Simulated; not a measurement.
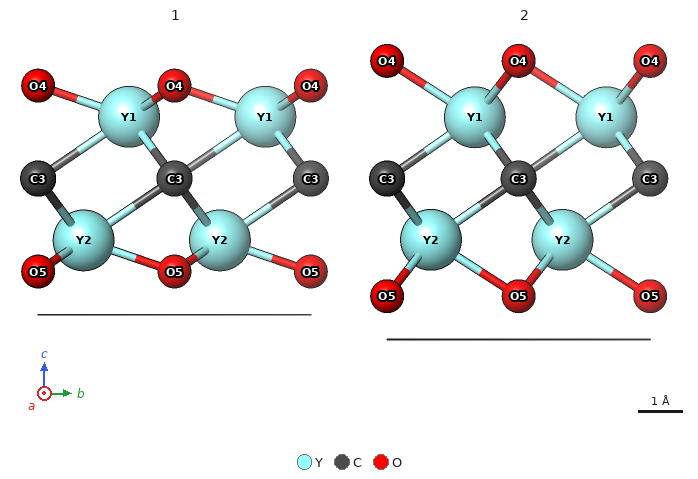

Two geometries of a slab of composition Y₂CO₂ (coarse preliminary run), drawn at one scale. One is the start of a relaxation, the other its converged end. A ball-and-stick model of the 1 × 2 repeat of the cell, outlined in the plane, without the vacuum, seen along the a axis.

Theory: DFT PBE+D3(BJ), scalar-relativistic, plane waves, PAW. Settings: plane-wave cutoff 420 eV; k-point mesh 6 × 6 × 1; occupations gaussian; smearing width 0.1 eV; no spin polarisation; cell and atoms relaxed; force threshold 0.05 eV/Å; at most 80 steps.

> Which of the two is the end point?

Structure 1 is the relaxed one. The energy falls by 2.638 eV per cell of the calculation in 7 accepted moves (9 points after the start). Largest force component: 4 eV/Å at the start, under 0.0001 eV/Å at the end. The SCF was repeated twice at an unchanged geometry on a basis and grid sized afresh for the cell, which shifted the energy by 20.3 meV per cell of the calculation at most. The largest moves relative to the cell and the layer's centre, 0.57 Å, are those of O4 and O5. O5 goes along the normal (+c). By element the largest moves are O 0.57 Å, Y 0.01 Å. C stays in place. In the plane the drawn cell goes a 3.507 → 3.636 Å (+3.7 %), b 7.015 → 7.272 Å (+3.7 %). Near-neighbour distances that change, for instance: Y1–O4 2.408 → 2.219 Å, Y1–Y1 3.507 → 3.636 Å, Y1–C3 2.470 → 2.539 Å, Y1–Y2 3.479 → 3.545 Å. Bond angles that change, for instance: O5–Y2–O5 93.5° → 110.0°, Y2–O5–Y2 93.5° → 110.0°, C3–Y2–O5 130.9° → 125.0°.

Run time: the PBE+D3(BJ) cell relaxation behind this (5 atoms in its input) needed 47 s on one thread (processor not recorded). The program was a development build.
